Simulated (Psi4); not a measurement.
**B$_{2}$H$_{3}$ClO: interaction calculation (part 1 of 2)**

- system: B$_{2}$H$_{3}$ClO
- method: SAPT2/aug-cc-pVDZ, RHF (Psi4 1.11)

The geometry comes from this level: GFN2-xTB.

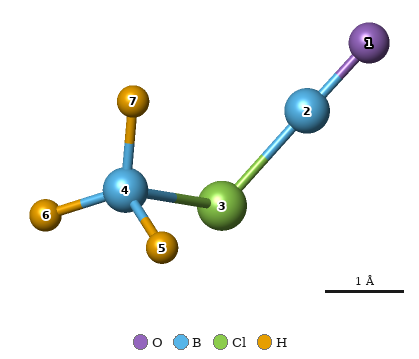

Fig. 1: The input geometry (ball-and-stick view, seen at a tilt; atoms are numbered from 1 in the order of the input). Bond lengths as drawn: B–Cl 1.65 to 2.04 Å, B–H 1.18 Å and B–O 1.19 Å.

**Input (calc.py)**
```python
import psi4

psi4.set_memory(1600000000)
psi4.set_num_threads(1)
psi4.core.set_output_file('b2clh3o.out', False)

molecule = psi4.geometry("""
0 1
O      2.445920    -1.493950    -0.108000
B      1.288460    -1.297930    -0.298550
Cl    -0.319900    -1.045180    -0.567600
--
0 1
B     -0.807860     0.789980     0.175160
H     -1.249320     0.520550     1.235130
H     -1.585850     1.171640    -0.622850
H      0.228570     1.354870     0.186710
units angstrom
symmetry c1
no_reorient
no_com
""")

options = {'basis': 'aug-cc-pVDZ', 'scf_type': 'df', 'freeze_core': 'true'}
psi4.set_options(options)

e = psi4.energy('sapt2', molecule=molecule)
print(f'total energy {e:.8f} hartree = {e * 27.211386:.5f} eV')
```

Run as:
```bash
python calc.py
```

**Output**
```
=> Loading Basis Set <=

    Name: AUG-CC-PVDZ
    Role: ORBITAL
    Keyword: BASIS

   => Loading Basis Set <=

    Name: AUG-CC-PVDZ
    Role: ORBITAL
    Keyword: BASIS

  //>>>>>>>>>>>>>>>>>>>>>>>>>>>>>>>>>>>//
  //              Dimer HF             //
  //<<<<<<<<<<<<<<<<<<<<<<<<<<<<<<<<<<<//

   => Loading Basis Set <=

    Name: AUG-CC-PVDZ
    Role: ORBITAL
    Keyword: BASIS

         ---------------------------------------------------------
                                   SCF
                              RHF Reference
                        1 Threads,   1525 MiB Core
         ---------------------------------------------------------

  ==> Geometry <==

    Molecular point group: c1
    Full point group: C1

    Geometry (in Angstrom), charge = 0, multiplicity = 1:

       Center              X                  Y                   Z               Mass
    ------------   -----------------  -----------------  -----------------  -----------------
         O            2.445920000000    -1.493950000000    -0.108000000000    15.994914619570
         B            1.288460000000    -1.297930000000    -0.298550000000    11.009305360000
         CL          -0.319900000000    -1.045180000000    -0.567600000000    34.968852682000
         B           -0.807860000000     0.789980000000     0.175160000000    11.009305360000
         H           -1.249320000000     0.520550000000     1.235130000000     1.007825032230
         H           -1.585850000000     1.171640000000    -0.622850000000     1.007825032230
         H            0.228570000000     1.354870000000     0.186710000000     1.007825032230

  Running in c1 symmetry.

  Rotational constants: A =      0.32230  B =      0.08594  C =      0.06896 [cm^-1]
  Rotational constants: A =   9662.22356  B =   2576.45539  C =   2067.50205 [MHz]
  Nuclear repulsion =  125.608966502022028

  Charge       = 0
  Multiplicity = 1
  Electrons    = 38
  Nalpha       = 19
  Nbeta        = 19

  ==> Algorithm <==

  SCF Algorithm Type is DF.
  DIIS enabled.
  MOM disabled.
  Fractional occupation disabled.
  Guess Type is SAD.
  Energy threshold   = 1.00e-08
  Density threshold  = 1.00e-08
  Integral threshold = 1.00e-12

  ==> Primary Basis <==

  Basis Set: AUG-CC-PVDZ
    Blend: AUG-CC-PVDZ
    Number of shells: 53
    Number of basis functions: 123
    Number of Cartesian functions: 131
    Spherical Harmonics?: true
    Max angular momentum: 2

   => Loading Basis Set <=

    Name: (AUG-CC-PVDZ AUX)
    Role: JKFIT
    Keyword: DF_BASIS_SCF

  ==> Integral Setup <==

  DFHelper Memory: AOs need 0.058 GiB; user supplied 1.118 GiB.
  SCF_SUBTYPE=INCORE selected. In-core MEM_DF algorithm will be used.
  Using in-core AOs.

  ==> MemDFJK: Density-Fitted J/K Matrices <==

    J tasked:                   Yes
    K tasked:                   Yes
    wK tasked:                   No
    Memory [MiB]:              1144
    Algorithm:                 Core
    Schwarz Cutoff:           1E-12
    Mask sparsity (%):       0.4495
    Fitting Condition:        1E-10

   => Auxiliary Basis Set <=

  Basis Set: (AUG-CC-PVDZ AUX)
    Blend: AUG-CC-PVDZ-JKFIT
    Number of shells: 160
    Number of basis functions: 482
    Number of Cartesian functions: 558
    Spherical Harmonics?: true
    Max angular momentum: 3

  Minimum eigenvalue in the overlap matrix is 6.5620678153E-05.
  Reciprocal condition number of the overlap matrix is 6.9373775335E-06.
    Using symmetric orthogonalization.

  ==> Pre-Iterations <==

  SCF Guess: Superposition of Atomic Densities via on-the-fly atomic UHF (no occupation information).

   -------------------------
    Irrep   Nso     Nmo
   -------------------------
     A        123     123
   -------------------------
    Total     123     123
   -------------------------

  ==> Iterations <==

                           Total Energy        Delta E     RMS |[F,P]|

   @DF-RHF iter SAD:  -584.57215020868398   -5.84572e+02   0.00000e+00
   @DF-RHF iter   1:  -585.31473661618861   -7.42586e-01   5.03801e-03 ADIIS/DIIS
   @DF-RHF iter   2:  -585.37835873033077   -6.36221e-02   4.56483e-03 ADIIS/DIIS
   @DF-RHF iter   3:  -585.50004554236227   -1.21687e-01   3.65526e-04 ADIIS/DIIS
   @DF-RHF iter   4:  -585.50172485929863   -1.67932e-03   1.09077e-04 ADIIS/DIIS
   @DF-RHF iter   5:  -585.50192744615924   -2.02587e-04   2.94885e-05 DIIS
   @DF-RHF iter   6:  -585.50194726873917   -1.98226e-05   7.23339e-06 DIIS
   @DF-RHF iter   7:  -585.50194830707017   -1.03833e-06   1.73211e-06 DIIS
   @DF-RHF iter   8:  -585.50194836448816   -5.74180e-08   5.10335e-07 DIIS
   @DF-RHF iter   9:  -585.50194836915591   -4.66775e-09   1.10089e-07 DIIS
   @DF-RHF iter  10:  -585.50194836936862   -2.12708e-10   2.93897e-08 DIIS
   @DF-RHF iter  11:  -585.50194836938510   -1.64846e-11   9.75739e-09 DIIS
  Energy and wave function converged.

  ==> Post-Iterations <==

    Orbital Energies [Eh]
    ---------------------

    Doubly Occupied:

       1A   -104.949041     2A    -20.594636     3A    -10.680177
       4A     -8.147619     5A     -8.144980     6A     -8.144158
       7A     -7.732540     8A     -7.597889     9A     -1.367653
      10A     -1.248258    11A     -0.779498    12A     -0.704987
      13A     -0.654796    14A     -0.621121    15A     -0.591444
      16A     -0.536382    17A     -0.529916    18A     -0.483017
      19A     -0.471043

    Virtual:

      20A      0.028502    21A      0.040451    22A      0.046586
      23A      0.051727    24A      0.066234    25A      0.068979
      26A      0.072212    27A      0.096867    28A      0.101550
      29A      0.108147    30A      0.116041    31A      0.140654
      32A      0.144943    33A      0.152900    34A      0.155046
      35A      0.166838    36A      0.188430    37A      0.208058
      38A      0.225131    39A      0.236720    40A      0.244552
      41A      0.249933    42A      0.259969    43A      0.266884
      44A      0.286181    45A      0.309858    46A      0.316809
      47A      0.334819    48A      0.352909    49A      0.359227
      50A      0.391490    51A      0.416878    52A      0.420591
      53A      0.443798    54A      0.470501    55A      0.481752
      56A      0.494530    57A      0.500757    58A      0.514800
      59A      0.519083    60A      0.527368    61A      0.538786
      62A      0.558870    63A      0.582493    64A      0.592077
      65A      0.601126    66A      0.610698    67A      0.660921
      68A      0.665547    69A      0.686245    70A      0.690412
      71A      0.731249    72A      0.764484    73A      0.885582
      74A      0.887663    75A      0.896789    76A      0.944988
      77A      0.974135    78A      0.995758    79A      1.016195
      80A      1.033552    81A      1.055638    82A      1.079161
      83A      1.121872    84A      1.149761    85A      1.179054
      86A      1.224395    87A      1.236418    88A      1.240961
      89A      1.276348    90A      1.290746    91A      1.320713
      92A      1.329854    93A      1.352867    94A      1.369783
      95A      1.460924    96A      1.475301    97A      1.519991
      98A      1.565952    99A      1.599527   100A      1.638108
     101A      1.706302   102A      1.764032   103A      1.795707
     104A      1.845205   105A      1.878089   106A      1.881028
     107A      1.901734   108A      2.131954   109A      2.150499
     110A      2.167549   111A      2.281720   112A      2.406493
     113A      2.461652   114A      2.475742   115A      2.653854
     116A      2.667443   117A      2.722470   118A      3.627137
     119A      3.629264   120A      3.641402   121A      3.662122
     122A      3.844714   123A      4.112614

    Final Occupation by Irrep:
              A
    DOCC [    19 ]
    NA   [    19 ]
    NB   [    19 ]

  @DF-RHF Final Energy:  -585.50194836938510

   => Energetics <=

    Nuclear Repulsion Energy =            125.6089665020220281
    One-Electron Energy =               -1054.2635236191842978
    Two-Electron Energy =                 343.1526087477772080
    Total Energy =                       -585.5019483693851043

Computation Completed

Properties will be evaluated at   0.000000,   0.000000,   0.000000 [a0]

Properties computed using the SCF density matrix

 Multipole Moments:

 ------------------------------------------------------------------------------------
     Multipole            Electronic (a.u.)      Nuclear  (a.u.)        Total (a.u.)
 ------------------------------------------------------------------------------------

 L = 1.  Multiply by 2.5417464519 to convert [e a0] to [Debye]
 Dipole X            :        -27.1114306           26.3153056           -0.7961250
 Dipole Y            :         54.6136789          -55.2033410           -0.5896621
 Dipole Z            :         19.0441996          -19.5230630           -0.4788633
 Magnitude           :                                                    1.1003756

 ------------------------------------------------------------------------------------

	total time  =          2 seconds =       0.03 minutes

  //>>>>>>>>>>>>>>>>>>>>>>>>>>>>>>>>>>>//
  //            Monomer A HF           //
  //<<<<<<<<<<<<<<<<<<<<<<<<<<<<<<<<<<<//

  ==> Geometry <==

    Molecular point group: c1
    Full point group: C1

    Geometry (in Angstrom), charge = 0, multiplicity = 1:

       Center              X                  Y                   Z               Mass
    ------------   -----------------  -----------------  -----------------  -----------------
         O            2.445920000000    -1.493950000000    -0.108000000000    15.994914619570
         B            1.288460000000    -1.297930000000    -0.298550000000    11.009305360000
         CL          -0.319900000000    -1.045180000000    -0.567600000000    34.968852682000
      Gh(B)          -0.807860000000     0.789980000000     0.175160000000    11.009305360000
      Gh(H)          -1.249320000000     0.520550000000     1.235130000000     1.007825032230
      Gh(H)          -1.585850000000     1.171640000000    -0.622850000000     1.007825032230
      Gh(H)           0.228570000000     1.354870000000     0.186710000000     1.007825032230

  Running in c1 symmetry.

  Rotational constants: A =      0.32230  B =      0.08594  C =      0.06896 [cm^-1]
  Rotational constants: A =   9662.22356  B =   2576.45539  C =   2067.50205 [MHz]
  Nuclear repulsion =   70.401469729872545

  Charge       = 0
  Multiplicity = 1
  Electrons    = 30
  Nalpha       = 15
  Nbeta        = 15

  ==> Iterations <==

                           Total Energy        Delta E     RMS |[F,P]|

   @DF-RHF iter SAD:  -558.38379039193978   -5.58384e+02   0.00000e+00
   @DF-RHF iter   1:  -559.00931884747604   -6.25528e-01   4.63045e-03 ADIIS/DIIS
   @DF-RHF iter   2:  -559.04234818614668   -3.30293e-02   4.25592e-03 ADIIS/DIIS
   @DF-RHF iter   3:  -559.14498986210526   -1.02642e-01   1.87681e-04 ADIIS/DIIS
   @DF-RHF iter   4:  -559.14561517159177   -6.25309e-04   6.28814e-05 DIIS
   @DF-RHF iter   5:  -559.14568820345141   -7.30319e-05   2.17850e-05 DIIS
   @DF-RHF iter   6:  -559.14569839895285   -1.01955e-05   5.31560e-06 DIIS
   @DF-RHF iter   7:  -559.14569885282276   -4.53870e-07   1.28848e-06 DIIS
   @DF-RHF iter   8:  -559.14569887628670   -2.34639e-08   2.90320e-07 DIIS
   @DF-RHF iter   9:  -559.14569887750008   -1.21338e-09   4.01942e-08 DIIS
   @DF-RHF iter  10:  -559.14569887753623   -3.61524e-11   7.69512e-09 DIIS
  Energy and wave function converged.

  ==> Post-Iterations <==

    Final Occupation by Irrep:
              A
    DOCC [    15 ]
    NA   [    15 ]
    NB   [    15 ]

  @DF-RHF Final Energy:  -559.14569887753623

   => Energetics <=
```

The Psi4 run behind this (7 atoms in its input) took 12 s of wall time on one thread of Intel Xeon Platinum 8259CL (Skylake/Cascade Lake). The host was shared with other jobs.
